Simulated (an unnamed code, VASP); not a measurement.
# Ta2Ge in two plane-wave programs

Aim: how closely do two programs agree when they are given the same cell, functional and k mesh? The cell is generated by rule, not measured, and may not be a known phase. The cell comes out of the VASP series on this material, whose earlier steps may have relaxed, scaled or displaced it; both programs get it as it stands.

Main program and level: unnamed code; plane waves, with VASP 6.6.1 beside it; single point at PBEsol and band structure at PBEsol, spin-orbit coupling.

## 1. Set-up

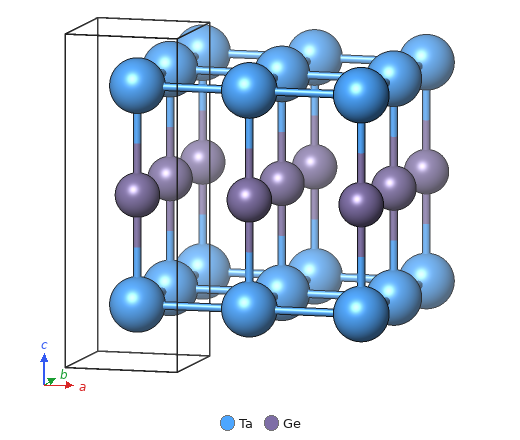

The cell as given, slightly off an axis (tantalum blue, germanium purple). 3×3×1 cells are drawn.

Structure file:

```
Ta Ge
1.0
     2.72363    0.00000    0.00000
     0.00000    2.72363    0.00000
     0.00000    0.00000    7.87949
Ta Ge
2 1
Cartesian
  1.3618 1.3618 1.3558
  1.3618 1.3618 6.5237
  1.3618 1.3618 3.9397
```

## 2. VASP: single point, PBEsol

A single point gives forces, pressure and levels at one fixed geometry, so differences don't come from the geometry; what else differs is listed under the comparison.

Lines of VASP's logs that name or quote its potential files are left out.

Input file INCAR:

```
SYSTEM = Ta2Ge
PREC = Accurate
ENCUT = 410
EDIFF = 1E-06
NELM = 100
ISMEAR = -5
SIGMA = 0.05
LREAL = .FALSE.
ALGO = Normal
GGA = PS
NBANDS = 31
LORBIT = 11
LWAVE = .FALSE.
LCHARG = .FALSE.
NEDOS = 2001
```

Input file POSCAR:

```
Ta2Ge
1.0
    2.7236275156      0.0000000000      0.0000000000
    0.0000000000      2.7236275156      0.0000000000
    0.0000000000      0.0000000000      7.8794908950
Ta Ge
2 1
Direct
    0.5000000000      0.5000000000      0.1720717401
    0.5000000000      0.5000000000      0.8279282599
    0.5000000000      0.5000000000      0.5000000000
```

Input file KPOINTS:

```
Automatic mesh
0
Gamma
14 14 5
0 0 0
```

The projector-augmented-wave data sets are Ta_pv and Ge_d (PBE family, release 64).

On the command line:

```
$ mpirun -np 1 vasp_std
```

Numbers of over 12 decimals in the logs are rounded to 6 here.

Output:

```text
[banner, memory and clock lines left out]
running    1 mpi-ranks, on    1 nodes
 distrk:  each k-point on    1 cores,    1 groups
 distr:  one band on    1 cores,    1 groups

 POSCAR found type information on POSCAR TaGe
 POSCAR found :  2 types and       3 ions
|                                                                             |
|               ----> ADVICE to this user running VASP <----                  |
|                                                                             |
|     You enforced a specific xc type in the INCAR file but a different       |
|     [... a line on the potential file left out ...]
|     I HOPE YOU KNOW WHAT YOU ARE DOING!                                     |
|                                                                             |

 LDA part: xc-table for (Slater+PW92), standard interpolation
 POSCAR, INCAR and KPOINTS ok, starting setup
 FFT: planning ... GRIDC
 FFT: planning ... GRID_SOFT
 FFT: planning ... GRID
 WAVECAR not read
 entering main loop
       N       E                     dE             d eps       ncg     rms          rms(c)
DAV:   1     0.290492159177E+03    0.29049E+03   -0.16272E+04  8638   0.202E+03
DAV:   2    -0.653459546989E+00   -0.29115E+03   -0.27793E+03  7009   0.523E+02
DAV:   3    -0.277034780746E+02   -0.27050E+02   -0.26580E+02  7923   0.101E+02
DAV:   4    -0.284595010644E+02   -0.75602E+00   -0.75524E+00  7652   0.179E+01
DAV:   5    -0.284711148962E+02   -0.11614E-01   -0.11615E-01  8336   0.244E+00    0.175E+01
DAV:   6    -0.278226833241E+02    0.64843E+00   -0.65484E-01  7709   0.525E+00    0.867E+00
DAV:   7    -0.276481966201E+02    0.17449E+00   -0.43303E-01  7987   0.446E+00    0.734E-01
DAV:   8    -0.276442789444E+02    0.39177E-02   -0.27558E-02  7970   0.105E+00    0.386E-01
DAV:   9    -0.276427533664E+02    0.15256E-02   -0.28625E-03  8303   0.396E-01    0.129E-01
DAV:  10    -0.276426130769E+02    0.14029E-03   -0.44746E-04  8061   0.133E-01    0.362E-02
DAV:  11    -0.276426287668E+02   -0.15690E-04   -0.24492E-05  8868   0.437E-02    0.157E-02
DAV:  12    -0.276426344326E+02   -0.56657E-05   -0.14515E-06  5557   0.991E-03    0.234E-03
DAV:  13    -0.276426335536E+02    0.87898E-06   -0.47499E-07  4587   0.861E-03
   1 F= -.27642634E+02 E0= -.27642634E+02  d E =0.000000E+00
|                                                                             |
|           W    W    AA    RRRRR   N    N  II  N    N   GGGG   !!!           |
|           W    W   A  A   R    R  NN   N  II  NN   N  G    G  !!!           |
|           W    W  A    A  R    R  N N  N  II  N N  N  G       !!!           |
|           W WW W  AAAAAA  RRRRR   N  N N  II  N  N N  G  GGG   !            |
|           WW  WW  A    A  R   R   N   NN  II  N   NN  G    G                |
|           W    W  A    A  R    R  N    N  II  N    N   GGGG   !!!           |
|                                                                             |
|     Tetrahedron method does not include variations of the Fermi             |
|     occupations, so forces and stress will be inaccurate. We suggest        |
|     using a different smearing scheme ISMEAR = 1 or 2 for metals in         |
|     relaxations.                                                            |
|                                                                             |
```

Parts of OUTCAR (step 2):

```text
ion  position               nearest neighbor table
   1  0.500  0.500  0.172-   3 2.58   2 2.71
   2  0.500  0.500  0.828-   3 2.58   1 2.71
   3  0.500  0.500  0.500-   1 2.58   2 2.58

  LATTYP: Found a simple tetragonal cell.
 ALAT       =     2.7236275156
 C/A-ratio  =     2.8930133984

 Subroutine GETGRP returns: Found 16 space group operations
 (whereof 16 operations were pure point group operations)

The static configuration has the point symmetry D_4h.

 Found    108 irreducible k-points:

   k-points           NKPTS =    108   k-points in BZ     NKDIM =    108   number of bands    NBANDS=     31

   dimension x,y,z NGX =    18 NGY =   18 NGZ =   54
   dimension x,y,z NGXF=    36 NGYF=   36 NGZF=  108

   ENCUT  =  410.0 eV  30.13 Ry    5.49 a.u.   4.50  4.50 13.01*2*pi/ulx,y,z

   NELECT =      36.0000    total number of electrons

 k-points in reciprocal lattice and weights: Automatic mesh
   0.00000000  0.00000000  0.00000000       0.001
   0.07142857  0.00000000  0.00000000       0.004
   0.14285714  0.00000000  0.00000000       0.004
   0.21428571  0.00000000  0.00000000       0.004
   0.28571429  0.00000000  0.00000000       0.004
   0.35714286  0.00000000  0.00000000       0.004
   0.42857143  0.00000000  0.00000000       0.004
   0.50000000  0.00000000  0.00000000       0.002
   0.07142857  0.07142857  0.00000000       0.004
[...]
0.50000000  0.42857143  0.40000000       0.008
   0.50000000  0.50000000  0.40000000       0.002

 average (electrostatic) potential at core
       1 -36.7379       2 -36.7379       3 -73.4543

 E-fermi :   5.2565

 k-point     1 :       0.0000    0.0000    0.0000
  band No.  band energies     occupation
    ...
     14      -0.5010      2.00000
     15       2.3789      2.00000
     16       2.7067      2.00000
     17       3.2104      2.00000
     18       3.4972      2.00000
     19       7.9992      0.00000
     20       7.9992      0.00000
     21       9.0763      0.00000
     22      10.0304      0.00000
     23      10.0304      0.00000
    ...

 k-point     2 :       0.0714    0.0000    0.0000
  band No.  band energies     occupation
    ...
     14      -0.3605      2.00000
     15       2.4927      2.00000
     16       2.8371      2.00000
     17       3.3574      2.00000
     18       3.5289      2.00000
     19       7.2789      0.00000
     20       8.0368      0.00000
     21       9.5940      0.00000
     22       9.6692      0.00000
     23      10.0549      0.00000
    ...

 k-point     3 :       0.1429    0.0000    0.0000
  band No.  band energies     occupation
    ...
     14       0.0225      2.00000
     15       2.7611      2.00000
     16       3.1574      2.00000
     17       3.6523      2.00000
     18       3.8618      2.00000
     19       6.2254      0.00000
     20       8.1435      0.00000
     21       8.8154      0.00000
     22       9.2151      0.00000
     23      10.1154      0.00000
    ...

  Total        0.0622686      0.0622686     -0.4957523      0.0000000     -0.0000000      0.0000000
  in kB        1.7068148      1.7068148    -13.5888194      0.0000000     -0.0000000      0.0000000
  external PRESSURE =      -3.3917299 kB  Pullay stress =       0.0000000 kB

  energy-cutoff  :      410.00
  volume of cell :       58.45
      direct lattice vectors                 reciprocal lattice vectors
     2.723627516  0.000000000  0.000000000     0.367157401  0.000000000  0.000000000
     0.000000000  2.723627516  0.000000000     0.000000000  0.367157401  0.000000000
     0.000000000  0.000000000  7.879490895     0.000000000  0.000000000  0.126911753

 POSITION                                       TOTAL-FORCE (eV/Angst)
 -----------------------------------------------------------------------------------
      1.36181      1.36181      1.35584        -0.000000      0.000000     -0.064083
      1.36181      1.36181      6.52365         0.000000      0.000000      0.064083
      1.36181      1.36181      3.93975         0.000000      0.000000      0.000000
 -----------------------------------------------------------------------------------
    total drift:                                0.000000      0.000000      0.000000

  FREE ENERGIE OF THE ION-ELECTRON SYSTEM (eV)
  ---------------------------------------------------
  free  energy   TOTEN  =       -27.6426335536 eV

  energy  without entropy=      -27.6426335536  energy(sigma->0) =      -27.64263355

 total charge
# of ion       s       p       d       tot
------------------------------------------
    1        0.403   6.109   2.474   8.987
    2        0.403   6.109   2.474   8.987
    3        1.194   1.140  10.037  12.371
--------------------------------------------------
tot          2.001  13.359  14.984  30.344

[... 3 further parts left out ...]
```

The run ends at a pressure of -0.34 GPa, with forces up to 0.064 eV/Å.

## 3. The unnamed code: single point, PBEsol

The unnamed code runs on its default PAW (the set named soft_2) files.

The same cell, functional, mesh and smearing now go to the unnamed code, which takes its cutoff from its data sets.

Input file input.yaml:

```yaml
crystal:
  lattice:
    - [2.7236275156, 0.0, 0.0]
    - [0.0, 2.7236275156, 0.0]
    - [0.0, 0.0, 7.879490895]
  atoms:
    - { symbol: Ta, position: [0.5, 0.5, 0.1720717401] }
    - { symbol: Ta, position: [0.5, 0.5, 0.8279282599] }
    - { symbol: Ge, position: [0.5, 0.5, 0.5] }
hamiltonian:
  xc: pbesol
  pseudopotentials: { kind: paw }
kpoints:
  mp_grid: { grid: [14, 14, 5] }
scf:
  occupations: { method: tetrahedron }
output:
  forces: true
  stress: true
```

On the command line:

```
$ dft run input.yaml --threads 2 --pin off --max-ram 4608MiB --backend cpu --events-out ev --progress --plain --runs-dir out
```

Output:

```text
Warning: output.forces, output.stress, relax.cell or npt_langevin: where a Kohn–Sham band that disperses or a degenerate level is filled in part under the method tetrahedron, the forces or the stress that this run publishes need not agree with its energy (scf.occupations.method in the input reference, under Limitations); prefer a smearing scheme for the forces or the stress
Engine: dft, aarch64-unknown-linux-gnu
Pseudopotentials: kind: paw
Pseudopotential: Ta, paw, valence charge 13, recommended cutoff 420 eV (normal), Ta.paw
Pseudopotential: Ge, paw, valence charge 14, recommended cutoff 420 eV (normal), Ge.paw
Functional definition: PBEsol
  exchange = pbesol_x
  correlation = pbesol_c
Crystal: 3 atoms, lattice volume = 58.451 Å³
Basis set: ecut = 420 eV, 1167 PW (Γ), exchange–correlation on 40×40×108 points (8 copies of the dense FFT grid, shifted against one another)
Bands: 24, of which v1, the nominal top of the filled ones, is band 20 counted from 1 (19 counted from 0)
Symmetry: 16 space group operations
Space group: P4/mmm (ITA 123), of the structure as read, at distance tolerance 3.9e-5 Å
k-points: 108 of 980
Non-local potential: Ta, projectors of the file, l = 0: 3, l = 1: 2, l = 2: 2, l = 3: 1
Non-local potential: Ge, projectors of the file, l = 0: 2, l = 1: 2, l = 2: 3, l = 3: 1
PAW form: soft (Blöchl's): semilocal exchange-correlation on the pseudo side does not see the compensation charge
PAW frozen core: Ta, regenerated for the run's functional, and the local potential with it (the file was generated under x = pbe(κ = 0.804, μ = 0.219515), c = pbe(β = 0.066725))
PAW frozen core: Ge, regenerated for the run's functional, and the local potential with it (the file was generated under x = pbe(κ = 0.804, μ = 0.219515), c = pbe(β = 0.066725))
PAW one-centre angular grid: Ta, 590 points (default); XC on 64 Gauss nodes
PAW one-centre angular grid: Ge, 590 points (default); XC on 64 Gauss nodes
Initial density: superposition of atomic densities (neutral atoms: chi_scale 0, normalization atom), corrected by the library's trained network
Initial wavefunctions: pseudopotential atomic-orbital guess
Functional: x = pbesol(κ = 0.804, μ = 0.123457), c = pbesol(β = 0.046)
SCF iter   1: F=—  HF=-23864.099086 eV  |F-HF|=—  |Δ(HF+E_count)|=         —  Δρ=5.01e-3  dr2=1.44e-2  ethr=1.77e-3  ⟨swp⟩=6.0  Hψ=11809  notcnv=0
preconditioner: auto → Kerker (q_TF=auto, 2.561 Å⁻¹)  [metal: no gap  n_scr=18 (ndim 8)  ℏωp=18.2 eV  f_vac=0.000]
SCF iter   2: F=—  HF=-23864.097909 eV  |F-HF|=—  |Δ(HF+E_count)|=   1.18e-3  Δρ=3.10e-3  dr2=6.36e-3  ethr=3.60e-5  ⟨swp⟩=1.4  Hψ=3569  notcnv=0
SCF iter   3: F=—  HF=-23864.097437 eV  |F-HF|=—  |Δ(HF+E_count)|=   4.72e-4  Δρ=6.96e-4  dr2=4.86e-4  ethr=1.59e-5  ⟨swp⟩=2.1  Hψ=4328  notcnv=0
SCF iter   4: F=—  HF=-23864.097239 eV  |F-HF|=—  |Δ(HF+E_count)|=   1.98e-4  Δρ=3.12e-4  dr2=5.52e-5  ethr=1.21e-6  ⟨swp⟩=2.1  Hψ=4325  notcnv=0
SCF iter   5: F=—  HF=-23864.097237 eV  |F-HF|=—  |Δ(HF+E_count)|=   1.84e-6  Δρ=5.50e-5  dr2=2.37e-6  ethr=1.38e-7  ⟨swp⟩=2.6  Hψ=4069  notcnv=0
SCF iter   6: F=—  HF=-23864.097238 eV  |F-HF|=—  |Δ(HF+E_count)|=   8.92e-7  Δρ=1.63e-5  dr2=2.44e-7  ethr=5.92e-9  ⟨swp⟩=2.1  Hψ=4316  notcnv=0
SCF iter   7: F=-23864.097239 eV  HF=-23864.097239 eV  |F-HF|=5.09e-9  |Δ(HF+E_count)|=   6.49e-7  Δρ=2.97e-6  dr2=9.53e-9  ethr=2.50e-10  ⟨swp⟩=4.0  Hψ=8132  notcnv=0
SCF 1 converged in 7 iterations: F = -23864.097239 eV  dr2 = 9.53e-9
  greatest PAW one-centre occupation: 1.000 electrons in one spin orbital (limit 2), on the Ta atom at site 1 (counted from 0), in its partial waves of l = 0
SCF converged after 7 iterations
Stability not checked: this state was not tested for a lower state beside it, because cold or Methfessel-Paxton smearing, or corrected tetrahedra, fill the levels in a way that the test cannot read (fill_not_monotonic; see scf.lower_state_search)
Free energy (F): -23864.097239 eV
Harris-Foulkes:  -23864.097239 eV  (|F-HF|=5.09e-9)
Internal energy: -23864.097245 eV  (E = F + TS)
E sigma→0 (E₀):  -23864.097239 eV
Entropy (-TS):   0.000006 eV (0.002 meV/atom)
Fermi energy:    14.753848 eV
--- Per-component energies (eV) ---
  E_band       = -374.214120
  E_kinetic    = 842.546921
  E_local      = -3527.619454  (includes V_loc(G=0)·N_el)
  E_nonlocal   = 456.106130
  E_hartree    = 1433.020650
  E_xc         = -507.733598
  E_vxc        = -470.786712  (∫ρ·V_xc dr)
  E_paw        = -18522.746370  (= ΣΔE_a)
  E_vpaw       = -540.503807  (= ΣTr[D̂ρ^β])
  E_aug_tail   = 0.000640  (compensation charges beyond the density's cutoff)
  E_ewald      = -4039.017394
  E_core_change = 1.345229  (= ΣΔE_core)
  E_smearing   = 0.000006  (= −TS)
  E_closure    = -0.000000  (closes the sum)
  Σ components = -23864.097239   (vs F -23864.097239, Δ=0.00e0)
--- Forces (eV/Å), atoms counted from 1 ---
  atom   1  Ta     0.00000000     0.00000000    -0.06814714
  atom   2  Ta     0.00000000     0.00000000     0.06814714
  atom   3  Ge     0.00000000    -0.00000000     0.00000000
  max |Σ_I F_I| component: 2.21e-29 eV/Å
--- Stress (GPa, compression-positive) ---
        0.198287       0.000000       0.000000
        0.000000       0.198287       0.000000
        0.000000       0.000000      -1.261154
  P = ⅓ Tr σ = -0.2882 GPa (-2.882 kbar)
--- Band table (eV; the first three rows and the last of 108) ---
  k-point 0: bands = [... 16 lower, 11.8779, 12.1984, 12.7012, 12.9923, 17.5018, 17.5018, 18.5644, 19.5364]
  k-point 1: bands = [... 16 lower, 11.6592, 12.1998, 12.6994, 13.2222, 17.5577, 17.5577, 18.4879, 19.3741]
  k-point 2: bands = [... 16 lower, 11.2895, 12.2021, 12.6965, 13.5413, 17.6648, 17.6648, 18.3476, 19.1170]
  k-point 107: bands = [... 16 lower, 12.3507, 12.3507, 13.1697, 13.1697, 13.5225, 17.0266, 17.0266, 19.1829]
```

Run time: 2.9 s. Hardware: 2 threads of Arm Neoverse V2, shared host; peak memory 0.41 GiB; 5.7 s of CPU time.

The run ends at a pressure of -0.29 GPa, with forces up to 0.068 eV/Å.

## 4. Comparison

Known differences besides the PAW data sets themselves: the data sets hold 40 valence electrons in the unnamed code (default PAW (the set named soft_2) files) and 36 in VASP; the cutoff is 420 eV in the unnamed code and 410 eV in VASP; the unnamed code makes its cores anew for this functional, VASP keeps those of its PBE data sets; VASP leaves aspherical gradient terms in its spheres out (LASPH is not set), the unnamed code keeps them. Total energies have different zeros and are not compared.

Compared:

```tsv
quantity	unnamed code	VASP	difference
pressure (GPa)	-0.29	-0.34	+0.05
```

Forces (eV/Å; atoms numbered as in POSCAR):

```tsv
atom	unnamed code x, y, z	VASP x, y, z
Ta1	0.000, 0.000, -0.068	0.000, 0.000, -0.064
Ta2	0.000, 0.000, 0.068	0.000, 0.000, 0.064
Ge3	0.000, 0.000, 0.000	0.000, 0.000, 0.000
```

The forces differ by 1.9 meV/Å r.m.s., which is 6.4 % of the r.m.s. force of 0.03 eV/Å (both taken over all components). The unnamed code's pressure holds a Pulay correction of 0.04 GPa; VASP's holds none.

## 5. The unnamed code: band structure, PBEsol, spin-orbit coupling

Levels along a path test the potential and the projectors away from the mesh points.

The cell comes out of the VASP series on this material, whose earlier steps may have relaxed, scaled or displaced it; both programs get it as it stands.

Input file input.yaml:

```yaml
crystal:
  lattice:
    - [2.7236275156, 0.0, 0.0]
    - [0.0, 2.7236275156, 0.0]
    - [0.0, 0.0, 7.879490895]
  atoms:
    - { symbol: Ta, position: [0.5, 0.5, 0.1720717401] }
    - { symbol: Ta, position: [0.5, 0.5, 0.8279282599] }
    - { symbol: Ge, position: [0.5, 0.5, 0.5] }
hamiltonian:
  xc: pbesol
  pseudopotentials: { kind: paw_fr }
magnetization:
  noncollinear: true
  spin_orbit: true
kpoints:
  mp_grid: { grid: [8, 8, 3] }
  band_path:
    path:
      - [0.0, 0.0, 0.0]
      - [0.0, 0.13333, 0.0]
      - [0.0, 0.3, 0.0]
      - [0.0, 0.46667, 0.0]
      - [0.1, 0.5, 0.0]
      - [0.26667, 0.5, 0.0]
      - [0.43333, 0.5, 0.0]
      - [0.43333, 0.43333, 0.0]
      - [0.26667, 0.26667, 0.0]
      - [0.1, 0.1, 0.0]
      - [0.0, 0.0, 0.03333]
      - [0.0, 0.0, 0.2]
      - [0.0, 0.0, 0.36667]
      - [0.0, 0.0, 0.5]
      - [0.0, 0.16667, 0.5]
      - [0.0, 0.3, 0.5]
      - [0.0, 0.46667, 0.5]
      - [0.1, 0.5, 0.5]
      - [0.26667, 0.5, 0.5]
      - [0.43333, 0.5, 0.5]
      - [0.43333, 0.43333, 0.5]
      - [0.26667, 0.26667, 0.5]
      - [0.1, 0.1, 0.5]
      - [0.0, 0.5, 0.03333]
      - [0.0, 0.5, 0.2]
      - [0.0, 0.5, 0.36667]
      - [0.5, 0.5, 0.0]
      - [0.5, 0.5, 0.16667]
      - [0.5, 0.5, 0.33333]
      - [0.5, 0.5, 0.5]
    npoints: 1
scf:
  occupations: { method: fermi_dirac, width: 0.05 }
  n_extra_bands: 14
output:
  forces: true
  stress: true
  eigenvalues: true
```

Output:

```text
[...]
non-collinear run that drives no moment, with spin-orbit: no starting moment large enough to seed its density (crystal.atoms[].spin), no starting occupations that ask for one, no magnetisation constraint and no magnetic field, so the semilocal B_xc is pinned to zero
Crystal: 3 atoms, lattice volume = 58.451 Å³
[...]
k-point 1: bands = [... 36 lower, 12.6366, 12.6366, 13.4414, 13.4414, 17.4587, 17.4587, 17.7914, 17.7914, ... 10 higher]
  k-point 2: bands = [... 36 lower, 13.0728, 13.0728, 13.1476, 13.1476, 15.9854, 15.9854, 17.6288, 17.6288, ... 10 higher]
  k-point 29: bands = [... 36 lower, 13.2705, 13.2705, 13.5070, 13.5070, 13.7745, 13.7745, 16.6362, 16.6362, ... 10 higher]
[key lines of the parts left out:]
SCF converged after 9 iterations
Magnetization: |M| = 0.0000 μB,  M = (+0.0000, +0.0000, +0.0000) μB
Free energy (F): -23908.372872 eV
Fermi energy:    14.670376 eV
P = ⅓ Tr σ = -0.3033 GPa (-3.033 kbar)
```

It took 13 s on 2 threads; peak memory 0.56 GiB; 26 s of CPU time.

(Part 1 of 2 ends here.)

[Lines on the potential files, build, host, timing and source positions are cut from VASP's logs without a mark.]

[Logs are printed without paths, hosts, clocks, repeated set-up lines and the standing remarks that a program may print on its own settings, such as how far it seeks lower states.]

[Hosts, paths, dates, database ids (printed as entryN), source tags and the programs' standing remarks are cut or masked in the printed files.]
